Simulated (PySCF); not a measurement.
# Two runs on SiH$_{4}$

System: SiH$_{4}$, charge +1, multiplicity 2.
Method of run 1: UKS PBE0-D4/def2-TZVPP (PySCF 2.14.0).

Text and figures count atoms from 1; the logs count them from 0 in places.

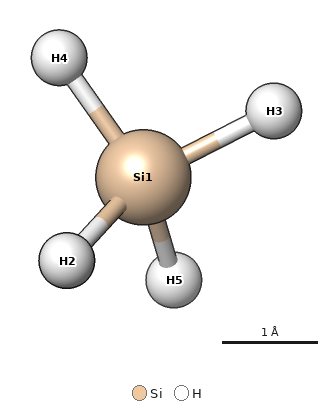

Figure 1. The input geometry (ball-and-stick view, seen at a tilt; atoms are numbered from 1 in the order of the input). Bond lengths as drawn: H–Si 1.54 Å.

## The input, run 1
```python
import json, numpy as np
from pyscf import gto, scf, dft, mp, cc, lib
mol = gto.M(atom="""
Si    -0.000232     0.000284     0.000041
H      0.027497     1.104294    -1.073644
H     -0.647969    -0.175271     1.386395
H      1.467273     0.103177     0.456450
H     -0.847372    -1.030883    -0.768952
""", basis='def2-TZVPP', charge=1, spin=1, verbose=3, max_memory=4000)
def mean_field(mol):
    mf = dft.UKS(mol, xc='pbe0').density_fit()
    mf.grids.level = 3
    mf.disp = "d4"
    mf.conv_tol = 1e-9; mf.chkfile = None; mf.max_cycle = 100
    return mf
last = {}
def solved(mol):
    mf = mean_field(mol); mf.kernel(last.get('dm'))
    if not mf.converged: mf = mf.newton().run(mf.mo_coeff, mf.mo_occ).undo_soscf()
    for _ in range(2 if mol.verbose or not last else 0):   # follow an internal instability downhill
        mo, _, stable, _ = mf.stability(return_status=True)
        if stable: break
        mf.kernel(mf.make_rdm1(mo, mf.mo_occ))
        if not mf.converged: mf = mf.newton().run(mf.mo_coeff, mf.mo_occ).undo_soscf()
    assert mf.converged
    last['dm'] = mf.make_rdm1()
    return mf
out = {}
def energy(mol, gradient=False):
    mf = out['mf'] = solved(mol)
    e = mf.e_tot
    out.update(e=e, ref=mf.e_tot)
    if not gradient: return e
    return e, mf.nuc_grad_method().kernel()
from pyscf.geomopt import as_pyscf_method, geometric_solver
def step(mol):
    mol.verbose = 0; e, g = energy(mol, True)
    print('step  E = %.8f Eh   largest gradient = %.2e Eh/bohr' % (e, abs(g).max()), flush=True); out.setdefault('path', []).append(e)
    return e, g
done, mol = geometric_solver.kernel(as_pyscf_method(mol, step), maxsteps=150, convergence_gmax=3.9e-05, convergence_grms=2.6e-05, convergence_dmax=0.002, convergence_drms=1.3e-03, convergence_energy=1e-06, logIni='quiet.ini')
assert done
print('relaxation converged; final geometry (angstrom):')
print(mol.tostring('raw'))
mol.verbose = 3
print('Total energy: %.8f Eh' % energy(mol))
mf = out.pop('mf')
out['s2'] = mf.spin_square()[0]
out['dipole'] = mf.dip_moment(unit='Debye').tolist()
out['x'] = mol.atom_coords(unit='angstrom').tolist()
json.dump(out, open('result.json', 'w'))
```

Launched with:
```bash
OMP_NUM_THREADS=2 python input.py
```

Hardware: 2 threads of Arm Neoverse V2, 24 GiB of memory available, shared host.

## Output (run 1)
```
step  E = -291.32476836 Eh   largest gradient = 4.95e-03 Eh/bohr
step  E = -291.32512101 Eh   largest gradient = 1.22e-04 Eh/bohr
step  E = -291.32512171 Eh   largest gradient = 5.12e-05 Eh/bohr
step  E = -291.32512198 Eh   largest gradient = 3.26e-05 Eh/bohr
relaxation converged; final geometry (angstrom):
Si         -0.00036158        0.00015467        0.00002130
H           0.02926838        1.08956972       -1.06321089
H          -0.63895545       -0.17643389        1.37081297
H           1.44963811        0.10518172        0.45260071
H          -0.84037865       -1.01711306       -0.75984918
converged SCF energy = -291.325121984944  <S^2> = 0.75952807  2S+1 = 2.0095055
<class 'pyscf.df.df_jk.DFUKS'> wavefunction is stable in the internal stability analysis
Total energy: -291.32512198 Eh
WARN: System has nonzero charge 1; the dipole moment is origin-dependent.
Location of origin: [0. 0. 0.]
Dipole moment(X, Y, Z, Debye): -0.00014,  0.00166,  0.00055
```

The input of run 2 differs as follows (lines with − go, lines with + come):
```diff
-Si    -0.000232     0.000284     0.000041
-H      0.027497     1.104294    -1.073644
-H     -0.647969    -0.175271     1.386395
-H      1.467273     0.103177     0.456450
-H     -0.847372    -1.030883    -0.768952
+Si     0.023279     0.015545     0.001196
+H     -0.220732     0.990848    -1.139635
+H     -0.852262    -0.329825     1.276369
+H      1.392938    -0.044608     0.501127
+H     -0.979059    -1.044017    -0.670228
```

Predict how the results change.

With the same method and basis, run 2 lies 20.8 kcal/mol lower. On the same kind of shared host run 2 took about 2.7 times as long.

## Output (run 2)
```
step  E = -291.32863753 Eh   largest gradient = 1.30e-02 Eh/bohr
step  E = -291.33176071 Eh   largest gradient = 1.10e-02 Eh/bohr
step  E = -291.33459474 Eh   largest gradient = 1.85e-02 Eh/bohr
step  E = -291.33939320 Eh   largest gradient = 2.25e-02 Eh/bohr
step  E = -291.34360669 Eh   largest gradient = 1.80e-02 Eh/bohr
step  E = -291.09733517 Eh   largest gradient = 8.93e-01 Eh/bohr
step  E = -291.34081267 Eh   largest gradient = 3.71e-02 Eh/bohr
step  E = -291.34700146 Eh   largest gradient = 7.86e-03 Eh/bohr
step  E = -291.34687829 Eh   largest gradient = 7.51e-03 Eh/bohr
step  E = -291.34770238 Eh   largest gradient = 4.58e-03 Eh/bohr
step  E = -291.34882768 Eh   largest gradient = 9.03e-03 Eh/bohr
step  E = -291.35009997 Eh   largest gradient = 1.66e-02 Eh/bohr
step  E = -291.35093509 Eh   largest gradient = 2.41e-02 Eh/bohr
step  E = -291.35348973 Eh   largest gradient = 2.21e-02 Eh/bohr
step  E = -291.35654828 Eh   largest gradient = 1.08e-02 Eh/bohr
step  E = -291.35679345 Eh   largest gradient = 1.21e-02 Eh/bohr
step  E = -291.35782406 Eh   largest gradient = 3.66e-03 Eh/bohr
step  E = -291.35797372 Eh   largest gradient = 3.24e-03 Eh/bohr
step  E = -291.35810542 Eh   largest gradient = 1.44e-03 Eh/bohr
step  E = -291.35823548 Eh   largest gradient = 2.35e-03 Eh/bohr
step  E = -291.35826882 Eh   largest gradient = 1.44e-03 Eh/bohr
step  E = -291.35827903 Eh   largest gradient = 2.83e-04 Eh/bohr
step  E = -291.35828125 Eh   largest gradient = 2.17e-04 Eh/bohr
step  E = -291.35828316 Eh   largest gradient = 1.82e-04 Eh/bohr
step  E = -291.35828341 Eh   largest gradient = 8.50e-05 Eh/bohr
step  E = -291.35828349 Eh   largest gradient = 2.47e-05 Eh/bohr
relaxation converged; final geometry (angstrom):
Si          0.19384121        0.54082713        0.16551549
H          -0.28083205        0.97853137       -1.16464964
H          -1.11035091       -0.62117989        0.64181794
H           1.40113099       -0.29760006        0.32601710
H          -0.83895412       -1.01227456       -0.00040088
converged SCF energy = -291.358283488568  <S^2> = 0.75238869  2S+1 = 2.0023873
<class 'pyscf.df.df_jk.DFUKS'> wavefunction is stable in the internal stability analysis
Total energy: -291.35828349 Eh
WARN: System has nonzero charge 1; the dipole moment is origin-dependent.
Location of origin: [0. 0. 0.]
Dipole moment(X, Y, Z, Debye): -0.37751,  0.79851,  0.73025
```

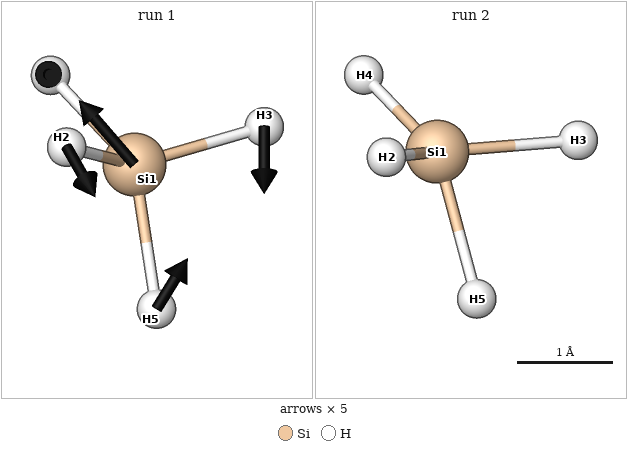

Figure 2. The two input geometries at one scale (ball-and-stick view, seen at a tilt). The black arrows on the first give the shifts of the atoms after the best rigid fit, magnified 5 times. The largest move after the best rigid fit is that of Si1, 0.18 Å. By element the largest moves are Si 0.18 Å, H 0.15 Å. Among the contacts that change: Si1–H4 1.540 → 1.459 Å, Si1–H5 1.540 → 1.606 Å, Si1–H3 1.540 → 1.585 Å, Si1–H2 1.540 → 1.521 Å.

## The two runs side by side

```tsv
quantity	run 1	run 2
outcome	converged	converged
total energy (hartree)	−291.325122	−291.358283
⟨S²⟩	0.760	0.752
wall time (shared host)	52 s	2.3 min
```
